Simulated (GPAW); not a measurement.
Molecular dynamics, with input and output: SnBH₅O

System: SnBH₅O.
Method: PBE/dzp, dispersion D3(0), scalar-relativistic datasets (GPAW 26.7.0).

The geometry comes from this level: GFN2-xTB.

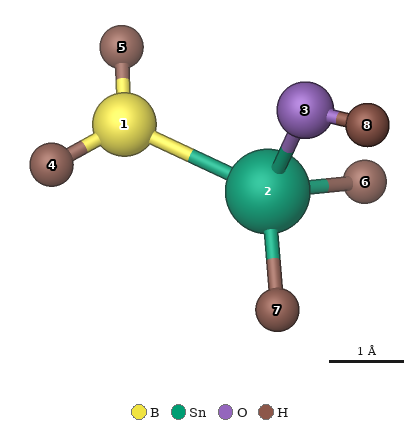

**Figure 1.** The starting structure (ball-and-stick view, seen at a tilt; atoms are numbered from 1 in the order of the input). Sticks mark near contacts.

### Input (mol_md.py)
```python
import numpy as np
from ase import units
from ase.calculators.mixing import SumCalculator
from ase.io.zmatrix import parse_zmatrix
from ase.md.velocitydistribution import MaxwellBoltzmannDistribution, Stationary, ZeroRotation
from ase.md.verlet import VelocityVerlet
from dftd3.ase import DFTD3
from gpaw import GPAW

# Atomic positions
atoms = parse_zmatrix("""
B
Sn 1 2.188241
O 2 1.982841 1 99.32567
H 1 1.162091 2 120.44541 3 -103.61661
H 1 1.161754 4 120.02004 2 -178.17995
H 2 1.696289 3 104.89398 1 126.25087
H 2 1.696185 6 102.43757 3 -108.88729
H 3 0.954869 2 116.56412 7 53.54177
""")
atoms.center(vacuum=5.0)

# DFT calculator
dft = GPAW(mode='lcao',
           basis='dzp',
           h=0.16,
           xc='PBE',
           maxiter=120,
           poissonsolver={'name': 'MomentCorrectionPoissonSolver', 'poissonsolver': 'fast', 'moment_corrections': 9},
           symmetry='off',
           txt='mol.txt')
atoms.calc = SumCalculator([DFTD3(method='PBE', damping='d3zero'), dft])

rng = np.random.default_rng(491)
MaxwellBoltzmannDistribution(atoms, temperature_K=800, rng=rng)
Stationary(atoms)
ZeroRotation(atoms)
dyn = VelocityVerlet(atoms, timestep=0.5 * units.fs, trajectory='md.traj', logfile='-')
dyn.run(20)
```

Run as:
```bash
python mol_md.py > mol_md.log
```

### Output
```
DeprecationWarning: Use thermalize_momenta
Time[ps]      Etot[eV]     Epot[eV]     Ekin[eV]    T[K]
0.0000         -30.0833     -30.6750       0.5917   572.2
0.0005         -30.0840     -30.7206       0.6365   615.5
0.0010         -30.0838     -30.7335       0.6497   628.3
0.0015         -30.0833     -30.7162       0.6329   612.1
0.0020         -30.0825     -30.6792       0.5967   577.0
0.0025         -30.0818     -30.6347       0.5529   534.7
0.0030         -30.0813     -30.5929       0.5116   494.7
0.0035         -30.0810     -30.5616       0.4807   464.8
0.0040         -30.0810     -30.5449       0.4639   448.6
0.0045         -30.0814     -30.5416       0.4602   445.1
0.0050         -30.0821     -30.5462       0.4641   448.8
0.0055         -30.0829     -30.5485       0.4656   450.2
0.0060         -30.0833     -30.5378       0.4545   439.5
0.0065         -30.0826     -30.5104       0.4278   413.7
0.0070         -30.0810     -30.4778       0.3968   383.7
0.0075         -30.0795     -30.4654       0.3859   373.2
0.0080         -30.0796     -30.4959       0.4163   402.6
0.0085         -30.0815     -30.5675       0.4859   469.9
0.0090         -30.0836     -30.6520       0.5684   549.7
0.0095         -30.0848     -30.7164       0.6316   610.8
0.0100         -30.0847     -30.7416       0.6569   635.2
```

### Trajectory as extended XYZ (Å, eV, eV/Å), 21 frames, from step=0 to step=20
```
8
Properties=species:S:1:pos:R:3:forces:R:3 step=0 time_fs=0.0 energy=-30.67496 temperature=572.2
B     5.5889    5.5873    6.3220    0.8431  -0.1512   0.0194
Sn    7.7771    5.5873    6.3220    0.8893   0.0066   0.0192
O     8.0984    7.5440    6.3220   -1.6844   0.5400  -0.0367
H     5.0000    5.3515    7.2957   -0.8581  -0.3252   1.2865
H     5.0166    5.8563    5.3474   -0.8172   0.3955  -1.3038
H     8.6630    5.0000    5.0000    0.0601  -0.3323  -0.5307
H     8.6691    5.0109    7.6446    0.0767  -0.3146   0.5290
H     9.0104    7.8269    6.3235    1.4971   0.1812   0.0146
8
Properties=species:S:1:pos:R:3:forces:R:3 step=1 time_fs=0.5 energy=-30.72055 temperature=615.5
B     5.5880    5.5901    6.3238    0.7001  -0.2388   0.3567
Sn    7.7776    5.5872    6.3217    1.1129  -0.1934  -0.0180
O     8.0945    7.5411    6.3204   -0.4922   1.0019  -0.0489
H     4.9872    5.3490    7.3038   -0.6648  -0.2651   0.9812
H     5.0228    5.8697    5.3509   -0.8606   0.4224  -1.3584
H     8.6809    5.0008    4.9856   -0.0703  -0.2560  -0.3067
H     8.6589    5.0084    7.6670    0.0067  -0.2625   0.3624
H     9.0249    7.8455    6.3394    0.2884  -0.2197   0.0167
8
Properties=species:S:1:pos:R:3:forces:R:3 step=2 time_fs=1.0 energy=-30.73352 temperature=628.3
B     5.5873    5.5928    6.3257    0.4588  -0.3074   0.6312
Sn    7.7781    5.5871    6.3215    1.3292  -0.3913  -0.0384
O     8.0906    7.5385    6.3188    0.5325   1.4447  -0.0252
H     4.9727    5.3459    7.3143   -0.4365  -0.1894   0.6248
H     5.0270    5.8842    5.3511   -0.8404   0.4233  -1.3019
H     8.6986    5.0010    4.9705   -0.2058  -0.1842  -0.0865
H     8.6487    5.0053    7.6903   -0.0663  -0.2068   0.1947
H     9.0400    7.8635    6.3554   -0.7633  -0.6144  -0.0177
8
Properties=species:S:1:pos:R:3:forces:R:3 step=3 time_fs=1.5 energy=-30.71620 temperature=612.1
B     5.5867    5.5954    6.3277    0.1477  -0.3470   0.8114
Sn    7.7786    5.5870    6.3212    1.5288  -0.5780  -0.0426
O     8.0867    7.5360    6.3171    1.3207   1.8164   0.0172
H     4.9572    5.3424    7.3262   -0.1981  -0.0968   0.2627
H     5.0291    5.8996    5.3482   -0.7585   0.3905  -1.1429
H     8.7159    5.0007    4.9552   -0.3338  -0.1166   0.1266
H     8.6384    5.0017    7.7140   -0.1350  -0.1450   0.0293
H     9.0534    7.8800    6.3714   -1.5792  -0.9363  -0.0641
8
Properties=species:S:1:pos:R:3:forces:R:3 step=4 time_fs=2.0 energy=-30.67918 temperature=577.0
B     5.5861    5.5979    6.3299   -0.2023  -0.3547   0.8885
Sn    7.7791    5.5869    6.3210    1.7052  -0.7469  -0.0327
O     8.0830    7.5338    6.3155    1.8720   2.1005   0.0696
H     4.9413    5.3387    7.3388    0.0281  -0.0131  -0.0790
H     5.0295    5.9160    5.3426   -0.6392   0.3252  -0.8998
H     8.7324    5.0001    4.9401   -0.4465  -0.0611   0.3105
H     8.6277    4.9977    7.7379   -0.2001  -0.1070  -0.1159
H     9.0630    7.8944    6.3872   -2.1276  -1.1745  -0.1256
8
Properties=species:S:1:pos:R:3:forces:R:3 step=5 time_fs=2.5 energy=-30.63471 temperature=534.7
B     5.5855    5.6004    6.3323   -0.5609  -0.3320   0.8734
Sn    7.7797    5.5867    6.3207    1.8532  -0.8943  -0.0110
O     8.0797    7.5319    6.3139    2.2101   2.2949   0.1239
H     4.9254    5.3349    7.3512    0.2384   0.0631  -0.3916
H     5.0283    5.9332    5.3349   -0.4818   0.2282  -0.6011
H     8.7477    4.9994    4.9259   -0.5406  -0.0145   0.4491
H     8.6166    4.9935    7.7614   -0.2506  -0.0507  -0.2798
H     9.0674    7.9059    6.4026   -2.4703  -1.3333  -0.1921
8
Properties=species:S:1:pos:R:3:forces:R:3 step=6 time_fs=3.0 energy=-30.59286 temperature=494.7
B     5.5847    5.6028    6.3349   -0.9012  -0.2842   0.7884
Sn    7.7803    5.5865    6.3205    1.9699  -1.0181   0.0190
O     8.0766    7.5304    6.3123    2.3630   2.4046   0.1748
H     4.9101    5.3312    7.3627    0.4307   0.1323  -0.6563
H     5.0260    5.9509    5.3257   -0.3142   0.1150  -0.2791
H     8.7618    4.9987    4.9127   -0.6270   0.0333   0.5822
H     8.6049    4.9891    7.7843   -0.2892  -0.0069  -0.4131
H     9.0660    7.9142    6.4177   -2.6185  -1.4179  -0.2477
8
Properties=species:S:1:pos:R:3:forces:R:3 step=7 time_fs=3.5 energy=-30.56165 temperature=464.8
B     5.5838    5.6051    6.3377   -1.2037  -0.2175   0.6569
Sn    7.7810    5.5864    6.3202    2.0543  -1.1175   0.0547
O     8.0739    7.5293    6.3107    2.3438   2.4304   0.2137
H     4.8958    5.3279    7.3725    0.5743   0.1888  -0.8577
H     5.0229    5.9690    5.3158   -0.1499   0.0073   0.0386
H     8.7744    4.9981    4.9009   -0.6975   0.0666   0.6967
H     8.5924    4.9848    7.8062   -0.3193   0.0379  -0.5322
H     9.0583    7.9191    6.4321   -2.5856  -1.4306  -0.2834
8
Properties=species:S:1:pos:R:3:forces:R:3 step=8 time_fs=4.0 energy=-30.54491 temperature=448.6
B     5.5826    5.6074    6.3406   -1.4554  -0.1395   0.4961
Sn    7.7817    5.5862    6.3200    2.1058  -1.1929   0.0935
O     8.0716    7.5285    6.3092    2.1492   2.3662   0.2300
H     4.8829    5.3251    7.3804    0.6875   0.2325  -1.0155
H     5.0194    5.9870    5.3060    0.0032  -0.1024   0.3445
H     8.7854    4.9976    4.8907   -0.7490   0.0878   0.7916
H     8.5792    4.9805    7.8268   -0.3377   0.0790  -0.6540
H     9.0444    7.9206    6.4459   -2.3828  -1.3748  -0.2936
8
Properties=species:S:1:pos:R:3:forces:R:3 step=9 time_fs=4.5 energy=-30.54164 temperature=445.1
B     5.5810    5.6096    6.3436   -1.6484  -0.0572   0.3196
Sn    7.7824    5.5859    6.3197    2.1243  -1.2452   0.1334
O     8.0695    7.5280    6.3077    1.7633   2.2025   0.2121
H     4.8716    5.3227    7.3858    0.7717   0.2584  -1.1207
H     5.0160    6.0047    5.2971    0.1325  -0.2030   0.6062
H     8.7945    4.9973    4.8825   -0.7873   0.1114   0.8628
H     8.5652    4.9764    7.8459   -0.3494   0.1190  -0.7737
H     9.0248    7.9188    6.4589   -1.9986  -1.2193  -0.2723
8
Properties=species:S:1:pos:R:3:forces:R:3 step=10 time_fs=5.0 energy=-30.54622 temperature=448.8
B     5.5791    5.6119    6.3467   -1.7787   0.0233   0.1361
Sn    7.7832    5.5857    6.3195    2.1113  -1.2762   0.1728
O     8.0678    7.5279    6.3063    1.1594   1.9270   0.1420
H     4.8622    5.3210    7.3885    0.8136   0.2721  -1.1747
H     5.0128    6.0220    5.2896    0.2394  -0.2977   0.8239
H     8.8017    4.9973    4.8763   -0.8174   0.1309   0.9227
H     8.5504    4.9726    7.8631   -0.3644   0.1525  -0.8413
H     9.0005    7.9141    6.4713   -1.3796  -0.9637  -0.1991
8
Properties=species:S:1:pos:R:3:forces:R:3 step=11 time_fs=5.5 energy=-30.54850 temperature=450.2
B     5.5768    5.6141    6.3498   -1.8457   0.1005  -0.0485
Sn    7.7841    5.5854    6.3192    2.0682  -1.2893   0.2113
O     8.0662    7.5281    6.3048    0.3216   1.5358   0.0020
H     4.8547    5.3200    7.3884    0.8347   0.2774  -1.1835
H     5.0103    6.0386    5.2841    0.3207  -0.3721   0.9956
H     8.8070    4.9976    4.8723   -0.8360   0.1426   0.9635
H     8.5347    4.9692    7.8783   -0.3531   0.1777  -0.8912
H     8.9728    7.9070    6.4833   -0.5211  -0.5947  -0.0587
8
Properties=species:S:1:pos:R:3:forces:R:3 step=12 time_fs=6.0 energy=-30.53778 temperature=439.5
B     5.5741    5.6164    6.3529   -1.8489   0.1737  -0.2327
Sn    7.7849    5.5851    6.3190    1.9969  -1.2884   0.2486
O     8.0647    7.5285    6.3034   -0.7315   1.0400  -0.2181
H     4.8493    5.3196    7.3855    0.8220   0.2718  -1.1471
H     5.0085    6.0543    5.2809    0.3798  -0.4318   1.1227
H     8.8103    4.9982    4.8706   -0.8428   0.1476   0.9861
H     8.5182    4.9662    7.8913   -0.3327   0.1998  -0.9306
H     8.9439    7.8986    6.4950    0.5369  -0.1282   0.1701
8
Properties=species:S:1:pos:R:3:forces:R:3 step=13 time_fs=6.5 energy=-30.51043 temperature=413.7
B     5.5710    5.6187    6.3560   -1.7886   0.2420  -0.4133
Sn    7.7858    5.5848    6.3188    1.8991  -1.2778   0.2853
O     8.0630    7.5291    6.3019   -1.8977   0.4899  -0.5131
H     4.8458    5.3199    7.3798    0.7730   0.2549  -1.0645
H     5.0076    6.0689    5.2805    0.4106  -0.4742   1.2014
H     8.8116    4.9992    4.8713   -0.8373   0.1467   0.9912
H     8.5008    4.9637    7.9022   -0.3036   0.2136  -0.9621
H     8.9163    7.8898    6.5072    1.7286   0.3879   0.4530
8
Properties=species:S:1:pos:R:3:forces:R:3 step=14 time_fs=7.0 energy=-30.47777 temperature=383.7
B     5.5674    5.6210    6.3590   -1.6651   0.3045  -0.5909
Sn    7.7868    5.5844    6.3186    1.7767  -1.2620   0.3224
O     8.0611    7.5298    6.3003   -2.9607  -0.0126  -0.8384
H     4.8441    5.3208    7.3716    0.6942   0.2228  -0.9330
H     5.0077    6.0825    5.2829    0.4188  -0.5006   1.2331
H     8.8109    5.0006    4.8744   -0.8182   0.1396   0.9782
H     8.4827    4.9617    7.9107   -0.2711   0.2187  -0.9772
H     8.8928    7.8820    6.5205    2.8109   0.8705   0.7935
8
Properties=species:S:1:pos:R:3:forces:R:3 step=15 time_fs=7.5 energy=-30.46544 temperature=373.2
B     5.5635    5.6235    6.3618   -1.4786   0.3624  -0.7685
Sn    7.7878    5.5840    6.3183    1.6313  -1.2454   0.3607
O     8.0587    7.5304    6.2987   -3.6196  -0.3284  -1.1017
H     4.8441    5.3222    7.3612    0.5809   0.1733  -0.7517
H     5.0088    6.0948    5.2883    0.4075  -0.5087   1.2200
H     8.8082    5.0022    4.8798   -0.7848   0.1243   0.9449
H     8.4640    4.9602    7.9169   -0.2365   0.2194  -0.9758
H     8.8760    7.8763    6.5357    3.4870   1.1804   1.0626
8
Properties=species:S:1:pos:R:3:forces:R:3 step=16 time_fs=8.0 energy=-30.49591 temperature=402.6
B     5.5593    5.6260    6.3645   -1.2320   0.4152  -0.9460
Sn    7.7888    5.5836    6.3181    1.4645  -1.2297   0.4016
O     8.0558    7.5310    6.2968   -3.6396  -0.3537  -1.2011
H     4.8455    5.3240    7.3489    0.4302   0.1082  -0.5252
H     5.0109    6.1059    5.2965    0.3722  -0.4964   1.1618
H     8.8036    5.0042    4.8874   -0.7359   0.0995   0.8924
H     8.4447    4.9592    7.9207   -0.1873   0.2135  -0.9551
H     8.8676    7.8734    6.5534    3.5269   1.2057   1.1683
8
Properties=species:S:1:pos:R:3:forces:R:3 step=17 time_fs=8.5 energy=-30.56745 temperature=469.9
B     5.5548    5.6286    6.3670   -0.9309   0.4629  -1.1191
Sn    7.7899    5.5832    6.3179    1.2771  -1.2142   0.4466
O     8.0524    7.5316    6.2948   -3.0064  -0.0870  -1.0828
H     4.8479    5.3261    7.3354    0.2525   0.0284  -0.2578
H     5.0139    6.1158    5.3076    0.3147  -0.4555   1.0594
H     8.7973    5.0064    4.8972   -0.6809   0.0704   0.8285
H     8.4250    4.9587    7.9223   -0.1425   0.2039  -0.9255
H     8.8676    7.8733    6.5739    2.9145   0.9580   1.0457
8
Properties=species:S:1:pos:R:3:forces:R:3 step=18 time_fs=9.0 energy=-30.65201 temperature=549.7
B     5.5501    5.6313    6.3692   -0.5776   0.5005  -1.2837
Sn    7.7909    5.5827    6.3177    1.0698  -1.1949   0.4965
O     8.0484    7.5321    6.2926   -1.9425   0.3722  -0.7696
H     4.8510    5.3283    7.3213    0.0463  -0.0652   0.0453
H     5.0176    6.1246    5.3212    0.2371  -0.3963   0.9055
H     8.7893    5.0088    4.9090   -0.6172   0.0391   0.7411
H     8.4049    4.9588    7.9217   -0.0908   0.1911  -0.8804
H     8.8746    7.8756    6.5970    1.8692   0.5385   0.7368
8
Properties=species:S:1:pos:R:3:forces:R:3 step=19 time_fs=9.5 energy=-30.71642 temperature=610.8
B     5.5452    5.6341    6.3711   -0.1808   0.5193  -1.4249
Sn    7.7920    5.5822    6.3175    0.8432  -1.1662   0.5514
O     8.0442    7.5327    6.2903   -0.7572   0.8869  -0.3511
H     4.8541    5.3303    7.3073   -0.1765  -0.1692   0.3548
H     5.0219    6.1325    5.3370    0.1364  -0.3052   0.7188
H     8.7799    5.0113    4.9226   -0.5263  -0.0002   0.6319
H     8.3846    4.9593    7.9189   -0.0423   0.1717  -0.8119
H     8.8860    7.8791    6.6217    0.7008   0.0471   0.3244
8
Properties=species:S:1:pos:R:3:forces:R:3 step=20 time_fs=10.0 energy=-30.74160 temperature=635.2
B     5.5404    5.6370    6.3727    0.2363   0.5169  -1.5178
Sn    7.7932    5.5817    6.3174    0.5980  -1.1220   0.6117
O     8.0399    7.5334    6.2879    0.3171   1.3502   0.0791
H     4.8568    5.3319    7.2941   -0.4034  -0.2784   0.6729
H     5.0265    6.1397    5.3545    0.0060  -0.1905   0.4730
H     8.7692    5.0138    4.9376   -0.4160  -0.0509   0.5065
H     8.3642    4.9602    7.9142    0.0226   0.1448  -0.7220
H     8.8992    7.8828    6.6473   -0.3563  -0.3726  -0.1058
```

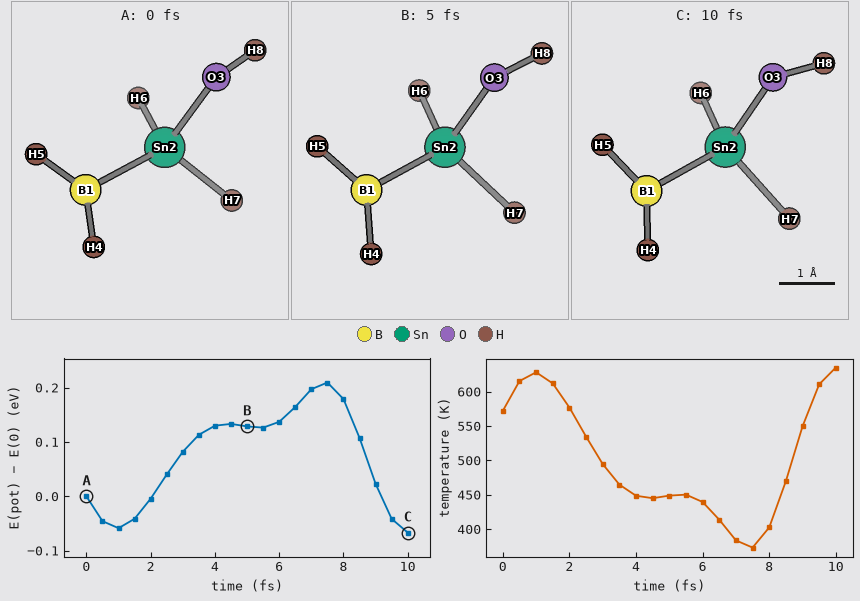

**Figure 2.** Frames of the molecular dynamics (ball-and-stick, seen at a tilt) above the curves, on which the letters mark them. The trajectory kept here has 21 frames over 10 fs. The temperature starts at 572 K, ranges from 373 to 635 K and averages 471 K over the second half. The potential energy ends 0.067 eV below its first value. After an unweighted best fit of the last frame on the first, the root-mean-square displacement is 0.17 Å.

### Results in brief

- outcome: finished
- mean temperature over the second half: 471 K
- trajectory: 21 frames kept, 10 fs
- basis functions (step not recorded): 74
- hardware: 1 thread of AMD EPYC (Zen 5), 32 GiB of memory available, shared host
- wall time: 4.6 min
- peak memory: 1.8 GiB

### Notes

So short a trajectory is not equilibrated.
